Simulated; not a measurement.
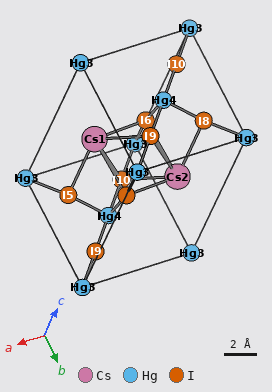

Solid CsHgI₃ (built on the SrTiO3-140 type type), before the relaxation. A ball-and-stick model of the cell of the calculation, seen from a free direction.

The calculation used DFT, r2SCAN+rVV10, plane waves, PAW.

Input file:
```yaml
crystal:
  lattice:
    - [-4.1705069078, 4.1705069078, 5.9433683947]
    - [4.1705069078, -4.1705069078, 5.9433683947]
    - [4.1705069078, 4.1705069078, -5.9433683947]
  atoms:
    - { symbol: Cs, position: [0.75, 0.25, 0.5] }
    - { symbol: Cs, position: [0.25, 0.75, 0.5] }
    - { symbol: Hg, position: [0.0, 0.0, 0.0] }
    - { symbol: Hg, position: [0.5, 0.5, 0.0] }
    - { symbol: I, position: [0.7707239263, 0.2707239263, 0.0414478526] }
    - { symbol: I, position: [0.2707239263, 0.2292760737, 0.5] }
    - { symbol: I, position: [0.7292760737, 0.7707239263, 0.5] }
    - { symbol: I, position: [0.2292760737, 0.7292760737, 0.9585521474] }
    - { symbol: I, position: [0.75, 0.75, 0.0] }
    - { symbol: I, position: [0.25, 0.25, 0.0] }
kpoints:
  mp_grid: { grid: [4, 4, 4] }
hamiltonian:
  xc: r2scan
  dispersion: rvv10
scf:
  occupations: { method: fermi_dirac, width: 0.03 }
relax:
  f_tol: 0.01
  cell: {}
  max_steps: 120
```

Command:
```bash
dft run input.yaml --threads 4 --pin off --max-ram 4608MiB --backend cpu --events-out ev --progress --plain --runs-dir out
```

Q: Predict the outcome.

A: No atom moves by more than 0.005 Å relative to the cell. The drawn cell changes as follows: a = b = c 8.373 → 8.418 Å (+0.5 %); the volume changes by +1.6 %. Among the contacts that change: Cs1–I5 4.018 → 4.042 Å, Cs1–I5 (another image) 4.362 → 4.384 Å, Cs1–I10 4.171 → 4.191 Å, Hg3–I10 2.972 → 2.989 Å. The space group stays I4/mcm (No. 140). Over 2 accepted moves (3 points after the start) the energy falls by 0.8 meV per atom. The pressure goes from 0.39 to 0.01 GPa. At 1 point the geometry stayed and the basis and grid were re-selected for the new cell (energy shift of 0.1 meV per atom at most each time). Cost: 4.6 min on 4 threads of Intel(R) Xeon(R) Processor @ 2.50GHz (Skylake/Cascade Lake), with other jobs on the host, peak memory 3 GiB.

The structure at the end:

```
Cs Hg I
1.0
    -4.19078    4.19078    5.97875
     4.19078   -4.19078    5.97875
     4.19078    4.19078   -5.97875
Cs Hg I
2 2 6
Direct
  0.75000 0.25000 0.50000
  0.25000 0.75000 0.50000
  0.00000 0.00000 0.00000
  0.50000 0.50000 0.00000
  0.77052 0.27052 0.04103
  0.27052 0.22948 0.50000
  0.72948 0.77052 0.50000
  0.22948 0.72948 0.95897
  0.75000 0.75000 0.00000
  0.25000 0.25000 0.00000
```
